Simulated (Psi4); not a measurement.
# CCSD/6-31G(d) (spherical functions) run of C4H6 (1,3-butadiene)

Aim: the vertical singlet–triplet gap of C4H6 (1,3-butadiene) at CCSD/6-31G* (spherical functions), from 2 runs. 

The results are computed with Psi4 1.11.

3 further runs of the same task are left out: 3 set aside as unsound or not needed.

### Step 1. Starting point

The species is C4H6 (10 atoms), meant as a singlet with charge 0. SMILES: `C=CC=C`. Geometry: relaxed at PBE0-D4/def2-TZVP. This is one conformer, not always the lowest.

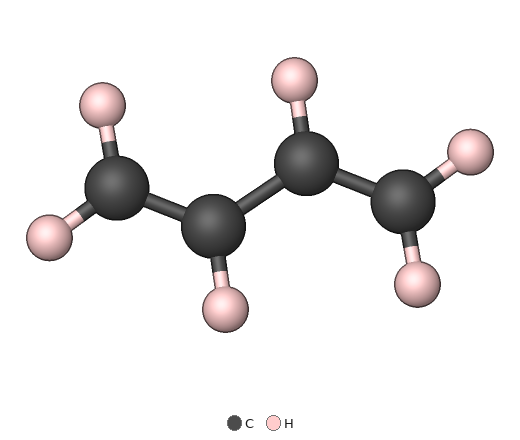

The structure, seen from a chosen angle (carbon dark grey, hydrogen pink).

### Step 2. The energy at CCSD/6-31G(d) (spherical functions)

Input file c4h6.xyz:

```xyz
10
C4H6
C     -1.238700     0.817200    -1.071400
C     -0.552400     0.453400     0.010700
C      0.569100    -0.463500    -0.010200
C      1.255300    -0.827500     1.072000
H     -0.984700     0.433100    -2.054200
H     -2.072000     1.506400    -1.011400
H     -0.830800     0.855200     0.982800
H      0.847600    -0.865200    -0.982300
H      1.001000    -0.443600     2.054900
H      2.088600    -1.516600     1.012000
```

Input file c4h6.py:

```python
import psi4

psi4.set_memory(1600000000)
psi4.set_num_threads(1)
psi4.core.set_output_file('run.log', False)

with open('c4h6.xyz') as f:
    atoms = ''.join(f.readlines()[2:])
mol = psi4.geometry('0 1\n' + atoms + 'symmetry c1\nno_reorient\nno_com')

psi4.set_options({
    'basis': '6-31G*',
    'puream': True,
    'e_convergence': 1e-09,
    'd_convergence': 1e-08,
    'scf_type': 'pk',
    'num_frozen_docc': 4,
})

E = psi4.energy("ccsd")
print('E =', round(E, 9))
```

The run is started by

```console
python c4h6.py
```

run.log:

```text
[...]
  Running in c1 symmetry.
[...]
  Nuclear repulsion =  104.141005028576885
[...]
  Multiplicity = 1
[...]
  Nalpha       = 15
  Nbeta        = 15
[...]
    Number of basis functions: 68
[...]
   @RHF iter   1:  -154.84145534037077   -8.69623e-01   4.82333e-03 DIIS/ADIIS
[...]
   @RHF iter  11:  -154.91825284332012   -1.08002e-12   1.38947e-09 DIIS
[...]
    Orbital Energies [Eh]
    ---------------------
    Doubly Occupied:
       1A    -11.233220     2A    -11.232405     3A    -11.223907
       4A    -11.223891     5A     -1.089402     6A     -0.996590
       7A     -0.822462     8A     -0.749812     9A     -0.640491
      10A     -0.630979    11A     -0.553117    12A     -0.539624
      13A     -0.489726    14A     -0.440739    15A     -0.317804
[...]
  @RHF Final Energy:  -154.91825284332012
   => Energetics <=
    Nuclear Repulsion Energy =            104.1410050285768847
    One-Electron Energy =                -413.7501774476519927
    Two-Electron Energy =                 154.6909195757549753
    Total Energy =                       -154.9182528433201185
[...]
 Multipole Moments:
 ------------------------------------------------------------------------------------
     Multipole            Electronic (a.u.)      Nuclear  (a.u.)        Total (a.u.)
 ------------------------------------------------------------------------------------
 L = 1.  Multiply by 2.5417464519 to convert [e a0] to [Debye]
 Dipole X            :         -0.4715073            0.4714867           -0.0000207
 Dipole Y            :          0.2892854           -0.2893171           -0.0000317
 Dipole Z            :         -0.0159041            0.0158737           -0.0000304
 Magnitude           :                                                    0.0000485
[...]
      * MP2 total energy                      = -155.416469136947171
[...]
      * CCSD total energy                     = -155.460563299253465
```

Standard output:

```text
E = -155.460563299
```

Wall time 11 s (1 thread of Intel Xeon Platinum 8488C (Sapphire Rapids), shared host); peak memory 0.34 GiB.

### Step 3. The triplet at the same level

Input file job.inp:

```
memory 1600 MB

molecule {
  0 3
  C
  C 1 1.332028
  C 2 1.44876 1 124.05423
  C 3 1.332112 2 124.05425 1 -179.98806
  H 1 1.085332 2 121.22431 3 0.0092
  H 1 1.083045 5 117.09299 2 -179.98705
  H 2 1.088085 1 119.54407 6 -0.00228
  H 3 1.088073 4 119.54292 2 -179.99821
  H 4 1.085422 3 121.22025 8 -179.99818
  H 4 1.082981 9 117.09665 3 179.99187
  symmetry c1
}

set reference uhf
set puream true
set e_convergence 1e-09
set d_convergence 1e-08
set scf_type pk
set num_frozen_docc 4
set maxiter 200

energy('ccsd/6-31G*')
```

The run is started by

```console
psi4 job.inp job.out -n 1
```

job.out:

```text
[...]
  Running in c1 symmetry.
[...]
  Nuclear repulsion =  104.141000231634067
[...]
  Multiplicity = 3
[...]
  Nalpha       = 16
  Nbeta        = 14
[...]
    Number of basis functions: 68
[...]
   @UHF iter   1:  -154.72328524429349   -7.51453e-01   4.80753e-03 ADIIS/DIIS
[...]
   @UHF iter  16:  -154.81332531539138   -3.01270e-12   4.94395e-09 DIIS
[...]
   @S^2 Observed:                2.018916847E+00
[...]
    Orbital Energies [Eh]
    ---------------------
    Alpha Occupied:
       1A    -11.232318     2A    -11.231368     3A    -11.222062
       4A    -11.222044     5A     -1.110551     6A     -1.034323
       7A     -0.847339     8A     -0.757539     9A     -0.647683
      10A     -0.637303    11A     -0.561268    12A     -0.542684
      13A     -0.510778    14A     -0.486179    15A     -0.431167
      16A     -0.203385
    Alpha Virtual:
      17A      0.204026    18A      0.258177    19A      0.265764
      20A      0.268126    21A      0.325509    22A      0.349029
      23A      0.356072    24A      0.490334    25A      0.491170
[...]
  @UHF Final Energy:  -154.81332531539138
   => Energetics <=
    Nuclear Repulsion Energy =            104.1410002316340666
    One-Electron Energy =                -413.6384393474613717
    Two-Electron Energy =                 154.6841138004359379
    Total Energy =                       -154.8133253153913813
  UHF NO Occupations:
  HONO-2 :   14  A 1.9971904
  HONO-1 :   15  A 1.0000000
[...]
 Multipole Moments:
 ------------------------------------------------------------------------------------
     Multipole            Electronic (a.u.)      Nuclear  (a.u.)        Total (a.u.)
 ------------------------------------------------------------------------------------
 L = 1.  Multiply by 2.5417464519 to convert [e a0] to [Debye]
 Dipole X            :          0.0001749           -0.0002114           -0.0000365
 Dipole Y            :         -0.0001286            0.0001453            0.0000167
 Dipole Z            :         -0.0000937            0.0000169           -0.0000768
 Magnitude           :                                                    0.0000867
[...]
      * MP2 total energy                      = -155.283825763872755
[...]
      * CCSD total energy                     = -155.332864879304793
[...]
```

Wall time 24 s (1 thread of Intel Xeon Platinum 8488C (Sapphire Rapids), shared host); peak memory 0.35 GiB.

### Step 4. Summary of results

At CCSD/6-31G* (spherical functions), 4 core orbitals frozen:

| quantity | value |
| --- | --- |
| singlet: total energy | -155.46056 Eh |
| singlet: HOMO energy (Hartree–Fock orbitals) | -8.65 eV |
| singlet: LUMO energy (Hartree–Fock orbitals) | 3.52 eV |
| singlet: HOMO–LUMO gap (Hartree–Fock orbitals) | 12.17 eV |
| singlet: correlation energy (4 core orbitals frozen) | -542.3 mEh |
| singlet: T1 diagnostic | 0.011 |
| triplet: total energy | -155.33286 Eh |
| triplet: HOMO energy (Hartree–Fock orbitals) (highest over α and β) | -5.53 eV |
| triplet: LUMO energy (Hartree–Fock orbitals) (lowest over α and β) | 0.71 eV |
| triplet: correlation energy (4 core orbitals frozen) | -519.5 mEh |
| triplet: ⟨S²⟩ of the reference determinant | 2.019 |
| triplet: T1 diagnostic | 0.024 |
| vertical energy of the triplet above the singlet | 3.475 eV |

At this shape the triplet lies 3.47 eV (80 kcal/mol) above the singlet.
